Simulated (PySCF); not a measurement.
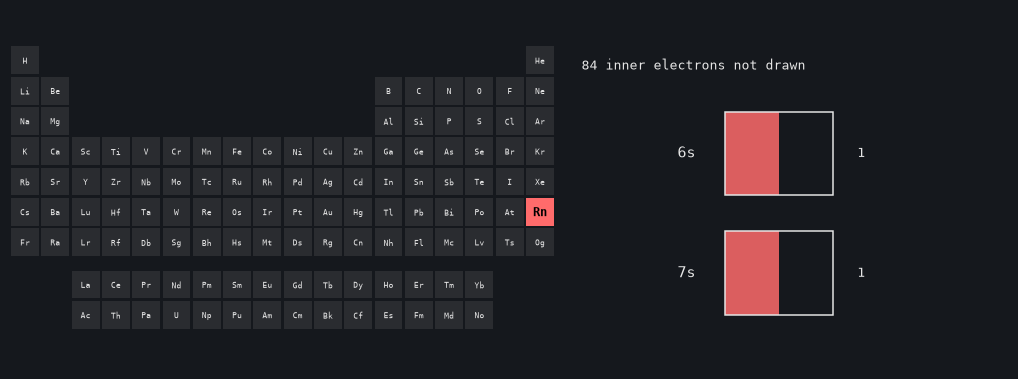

*Left, the place of radon in the periodic table; right, the outer shells of the nominal configuration: a box for each of the 2l + 1 orbitals, shaded by the share of the shell that is filled, with the electron count at the right.*

# Run report: Rn, atomic calculation

- system: Rn, configuration 1s2 2s2 2p6 3s2 3p6 3d10 4s2 4p6 4d10 4f14 5s2 5p6 5d10 6s1 6p6 7s1, multiplicity 3.
- method: unrestricted BP86, aug-cc-pV5Z-PP with ECP60, scalar-relativistic core potential (PySCF)

**Input file**
```python
from pyscf import gto, scf, dft, mp, cc
mol = gto.M(atom="Rn 0 0 0", charge=0, spin=2, symmetry="D2h",
            basis="aug-cc-pV5Z-PP",
            ecp="aug-cc-pV5Z-PP")
mf = dft.UKS(mol, xc="B88,P86")
mf.irrep_nelec = {'Ag': (5, 3), 'B1g': (1, 1), 'B2g': (1, 1), 'B3g': (1, 1), 'B1u': (2, 2), 'B2u': (2, 2), 'B3u': (2, 2)}
mf.kernel()
```

The script is an equivalent of what the driver set up; the driver started from orbitals of its own, so the log can be shorter than this script's would be, and it computed the properties (radii, ⟨L²⟩, response) afterwards. It held the occupations shell by shell, which the script's counts by irreducible representation don't always enforce.

Hardware: 1 CPU thread, shared host.

**Output (extracts)**
```
damping factor = 0
level_shift factor = 0
DIIS = <class 'pyscf.scf.diis.CDIIS'>
diis_start_cycle = 1
diis_space = 10
diis_damp = 0
SCF conv_tol = 1e-09
SCF conv_tol_grad = None
number electrons alpha = 14  beta = 12
XC functionals = B88,P86
    A. D. Becke.,  Phys. Rev. A 38, 3098 (1988)
    J. P. Perdew.,  Phys. Rev. B 33, 8822 (1986)
cycle= 1 E= -288.043056665633  delta_E= -0.011  |g|= 0.0393  |ddm|= 1.44
cycle= 2 E= -288.043458637851  delta_E= -0.000402  |g|= 0.0398  |ddm|= 0.256
cycle= 3 E= -288.044004017642  delta_E= -0.000545  |g|= 0.0025  |ddm|= 0.13
cycle= 4 E= -288.044009187094  delta_E= -5.17e-06  |g|= 0.00032  |ddm|= 0.0273
cycle= 5 E= -288.044009289228  delta_E= -1.02e-07  |g|= 7.07e-06  |ddm|= 0.00643
cycle= 6 E= -288.044009289344  delta_E= -1.16e-10  |g|= 6.86e-07  |ddm|= 0.000429
converged SCF energy = -288.044009289344  <S^2> = 2.0003006  2S+1 = 3.0002004
```

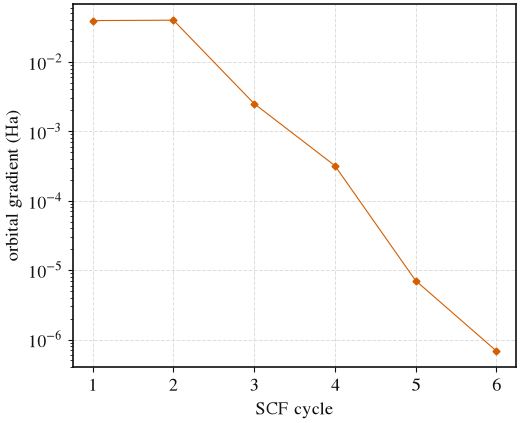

*Convergence: orbital gradient against the SCF cycle.*

The residual falls almost steadily, with no more than small rises or pauses. It goes from 0.039 to 6.9×10⁻⁷ in 6 steps.

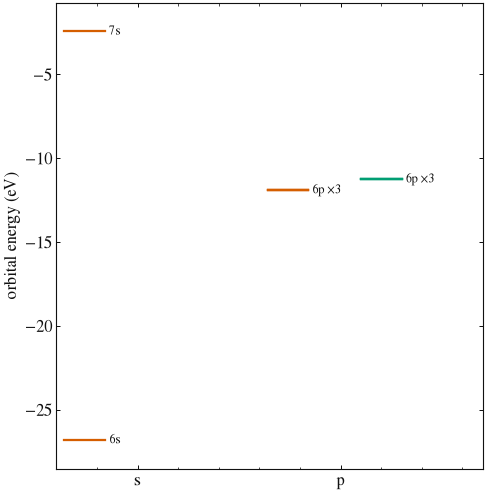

*Orbital energies of the mean field, from the top down to −26.8 eV, by angular momentum, α spin at the left of each column and β at the right; ×n counts the orbitals under one label. Empty levels that the record names by l alone aren't drawn.*

The highest filled orbital is 7s α at −2.44 eV, the lowest empty one s β at −26.0 eV.

**Key numbers**

| quantity | value |
| --- | --- |
| outcome | converged |
| total energy (valence electrons, under a core potential) | −288.044009 hartree |
| ⟨S²⟩ | 2.000 |
| SCF iterations | 6 |
| CPU time | 3.5 s (integrals apart) |

**Remarks**

The driver held the occupations shell by shell, and empty s levels lie below the filled 6p. This is not the ground configuration of the species.
